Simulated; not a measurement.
## Run report: C$_{2}$H$_{5}$FNSi, frequency calculation

System: C$_{2}$H$_{5}$FNSi, multiplicity 2.
Method: HF/3-21G, UHF.

The geometry was optimised with HF/3-21G. Figures and captions count atoms from 1; the log counts them from 0 in places.

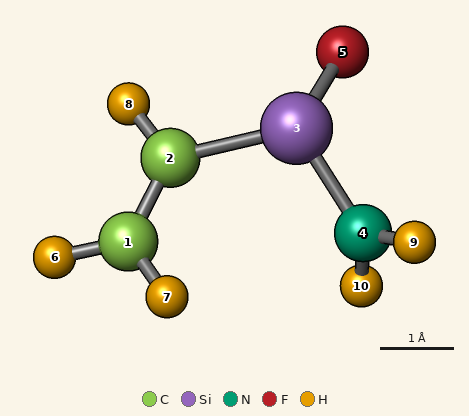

The input geometry (ball-and-stick view, seen at a tilt; atoms are numbered from 1 in the order of the input). Bond lengths as drawn: C–C 1.34 Å, C–H 1.07 to 1.08 Å, C–Si 1.87 Å, F–Si 1.64 Å, H–N 1.00 Å and N–Si 1.73 Å.

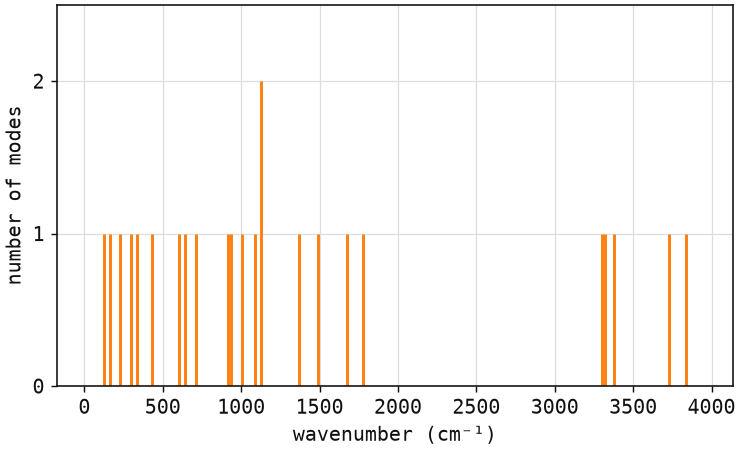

Harmonic vibrational wavenumbers from the force constants; neighbouring modes closer than 17 cm⁻¹ are counted in one stick. 24 modes from 123 to 3837 cm⁻¹, none imaginary.

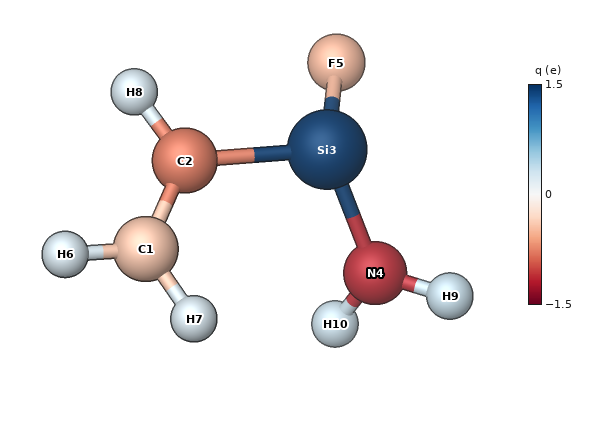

Mulliken charges, as the colour of each atom (ball-and-stick view, seen at a tilt; atoms are numbered from 1 in the order of the input; Mulliken charges depend strongly on the basis). By element: C −0.76 to −0.39, Si +1.44, N −1.13, F −0.52 and H +0.22 to +0.34 e.

The input that produced these results follows, with the program's output.

Input file:
```yaml
crystal:
  periodic: [false, false, false]
  atoms:
    - {symbol: C, position_ang: [-0.735121, 1.183134, -0.939776]}
    - {symbol: C, position_ang: [-0.692441, -0.155838, -0.950116]}
    - {symbol: Si, position_ang: [0.630576, -1.107220, -0.033903]}
    - {symbol: "N", position_ang: [1.142304, -0.211818, 1.349523]}
    - {symbol: F, position_ang: [0.042973, -2.588162, 0.347483]}
    - {symbol: H, position_ang: [-1.457519, 1.738672, -1.508842]}
    - {symbol: H, position_ang: [-0.043125, 1.759782, -0.354215]}
    - {symbol: H, position_ang: [-1.392472, -0.693825, -1.566322]}
    - {symbol: H, position_ang: [2.084463, -0.214518, 1.682248]}
    - {symbol: H, position_ang: [0.503664, 0.238592, 1.976920]}
basis:
  gaussian:
    orbitals: 3-21G.json
magnetization:
  spin_polarized: true
  initial_magnetization: 1
hamiltonian:
  xc: hf
phonons:
  temperatures: {t_min: 298.15, t_max: 298.15, t_step: 1}
```

Run as:
```bash
dft run in.yaml --threads 1 --pin off --max-ram 3480MiB --events-out events.jsonl --progress --plain --runs-dir runs
```

Log:
```
Functional definition: HF
  name "HF"
  exchange = exact_x
  correlation = 0
781 factors; integrals over basis functions are off by at most 4.3e-4 eV
mean field evaluation 1: about -14111.8795 eV, gradient 2.5e1 eV
mean field evaluation 2: about -14111.8799 eV, gradient 2.5e1 eV
mean field evaluation 4: about -14114.7876 eV, gradient 2.2e0 eV
mean field evaluation 8: about -14114.8736 eV, gradient 3.4e-1 eV
mean field evaluation 16: about -14114.9111 eV, gradient 1.2e-5 eV
mean field -14114.91113800 eV, -518.7134168912 hartree, gradient 1.9e-5 eV, S^2 0.895069; 0 other end points of the search recorded, 0 dependent functions left out
the calculation of the forces begins
reference -14114.91113800 eV, -518.7134168912 hartree; 24, 23 occupied and 35, 36 virtual orbitals, 781 factors
these checks for a lower state are left out or cut short: stability, starts, cluster_reference, orbital_swaps, neighbouring_geometries, increment
781 factors; integrals over basis functions are off by at most 4.3e-4 eV
mean field -14114.91099295 eV, -518.7134115605 hartree, gradient 1.7e-6 eV, S^2 0.894931; 0 other end points of the search recorded, 0 dependent functions left out
[... from here on the field's lines of each further geometry are left out, up to the last ...]
the calculation of the forces begins
reference -14114.91107136 eV, -518.7134144420 hartree; 24, 23 occupied and 35, 36 virtual orbitals, 781 factors
these checks for a lower state are left out or cut short: stability, starts, cluster_reference, orbital_swaps, neighbouring_geometries, increment
781 factors; integrals over basis functions are off by at most 4.3e-4 eV
mean field -14114.91107167 eV, -518.7134144536 hartree, gradient 1.6e-6 eV, S^2 0.895080; 0 other end points of the search recorded, 0 dependent functions left out
the calculation of the forces begins
reference -14114.91107167 eV, -518.7134144536 hartree; 24, 23 occupied and 35, 36 virtual orbitals, 781 factors
Total energy: -14114.91113800 eV, -518.7134168912 hartree
Atom 0 at    -0.735121     1.183134    -0.939776 Å, force     0.000508    -0.000512     0.000022 eV/Å
Atom 1 at    -0.692441    -0.155838    -0.950116 Å, force    -0.000772     0.000598     0.001752 eV/Å
Atom 2 at     0.630576    -1.107220    -0.033903 Å, force     0.000537     0.000490    -0.001392 eV/Å
Atom 3 at     1.142304    -0.211818     1.349523 Å, force     0.000011     0.000790     0.000894 eV/Å
Atom 4 at     0.042973    -2.588162     0.347483 Å, force    -0.000462    -0.000729     0.000484 eV/Å
Atom 5 at    -1.457519     1.738672    -1.508842 Å, force    -0.000373    -0.000171     0.000118 eV/Å
Atom 6 at    -0.043125     1.759782    -0.354215 Å, force     0.000197     0.000089    -0.000420 eV/Å
Atom 7 at    -1.392472    -0.693825    -1.566322 Å, force     0.000607    -0.000031    -0.000947 eV/Å
Atom 8 at     2.084463    -0.214518     1.682248 Å, force    -0.000178    -0.000345    -0.000415 eV/Å
Atom 9 at     0.503664     0.238592     1.976920 Å, force    -0.000075    -0.000180    -0.000096 eV/Å
Dipole moment:     0.173683     0.516539     0.041141 e Å
Vibrations: 123.25 166.11 226.58 296.78 337.39 433.49 604.59 640.89 714.40 914.68 937.97 1004.02 1090.15 1116.53 1131.37 1371.78 1490.86 1675.84 1777.32 3298.50 3317.81 3380.78 3727.72 3837.17 cm⁻¹, zero-point energy 2.083924 eV
```

Results in brief:

- outcome: converged
- total energy: −518.713417 hartree
- basis functions: 59
- largest force: 0.002 eV/Å
- ⟨S²⟩: 0.895
- zero-point energy: 0.076583 hartree
- dipole moment: 2.62 D
- wavenumbers, lowest and highest: 123 and 3837 cm⁻¹
- hardware: 1 thread of Arm Neoverse V2, 112 GiB of memory available, shared host
- wall time: 55 s
- peak memory: 0.13 GiB

Notes:

⟨S²⟩ is 0.90 against 0.75 for a pure state: the solution is spin-contaminated.
